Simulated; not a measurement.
# States across 4,4'-bipyridine, rings twisted by 0 degrees, between Au electrodes

The density of states of 4,4'-bipyridine, rings twisted by 0 degrees, between Au electrodes, layer by layer along the current (PBE). Dotted lines bound the molecule, the dashed one is the Fermi level; the scale's end colour stands for higher values too. Spin–orbit coupling is left out.

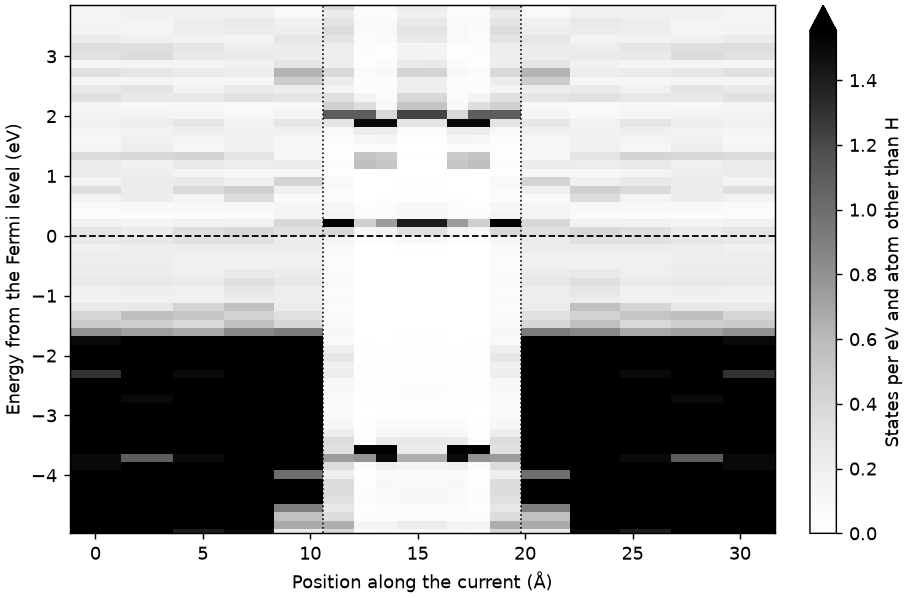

Within 0.15 eV of the Fermi level the electrodes' full layers have 0.26 to 0.36 states per eV and atom. In the molecule's layers it is about 0.27 (N) and 0.071 to 0.21 (C), counted for each atom other than hydrogen. How many electrons get through, the map alone doesn't tell. Semilocal functionals put a molecule's levels too close to the Fermi level, which as a rule makes such junctions conduct too well.

Unless a measurement is named, the values are calculated.

Run time: 2.9 min on 1 × NVIDIA GB200 with 16 threads of Arm Neoverse V2, shared host (SCF, transmission and DOS, PBE, H4Au37C5N, 94 atoms, k-mesh 4×4×1, cutoff 420 eV).
